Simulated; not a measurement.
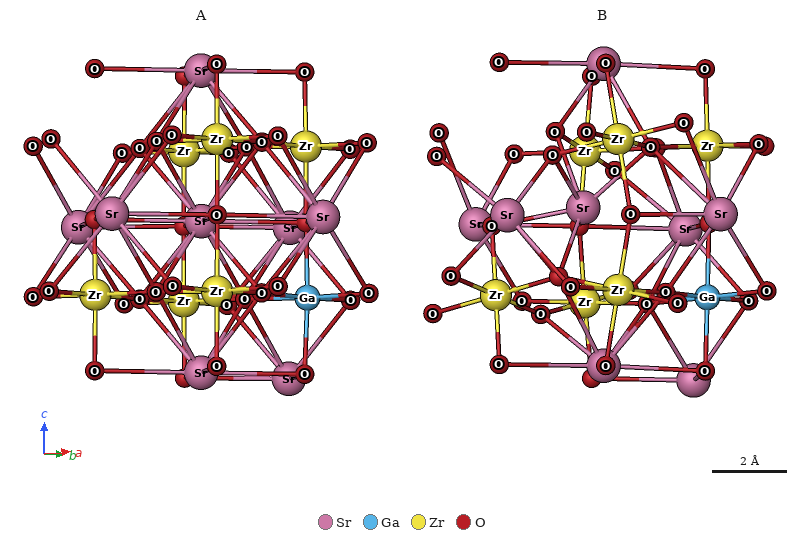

Two geometries of a defect cell of composition Sr$_{8}$GaZr$_{6}$O$_{24}$, drawn at one scale. One is the start of a relaxation, the other its converged end. Style: ball-and-stick. Shown: the atoms within 5.8 Å of the atom that moves most (axes of the cell of the calculation), from a free direction.

These are results of DFT, PBEsol, PAW, plane waves, not measurements. Set-up: plane-wave cutoff 420 eV; k-point mesh 1 × 1 × 1; mesh shifted by (0.25, 0.25, 0.25); collinear spin; atoms relaxed in a fixed cell; force threshold 0.03 eV/Å; at most 80 steps.

> Which one is relaxed?

Structure B is the relaxed one. The atoms of the start lie slightly off their symmetric places, so part of the fall in energy undoes that. Over 15 geometry steps the energy falls by 2.310 eV per cell of the calculation. The largest force component goes from 1.7 to 0.019 eV/Å. The largest moves, 0.65 Å, are those of Sr and O atoms. By element the largest moves are Sr 0.65 Å, O 0.64 Å, Zr 0.05 Å, Ga 0.04 Å. The cell doesn't change. Among the contacts that change: O–Sr 2.896 → 3.626 Å, O–Sr 2.867 → 3.540 Å, O–Sr 2.899 → 3.532 Å, O–Sr 2.889 → 3.517 Å. Among the angles between lasting bonds that change: O–Sr–O 119.4° → 147.4°, O–Sr–O 119.6° → 147.1°, Sr–O–Sr 179.2° → 153.3°. The program noted that the starting moments weren't kept.

Limits of the set-up: the periodic images lie only 8.3 Å apart, so the values are limited by the cell's size.

Time and hardware: the PBEsol relaxation behind this (39 atoms in its input) took 28 s on one NVIDIA GB200 GPU, with 8 threads of Arm Neoverse V2. The command was `dft run in.yaml --threads 8 --pin off --max-ram 118750MiB --runs-dir r --events-out ev --progress --plain --backend cuda --devices 0, --max-vram 170GiB`. The host was shared with other jobs. The program was a development build.
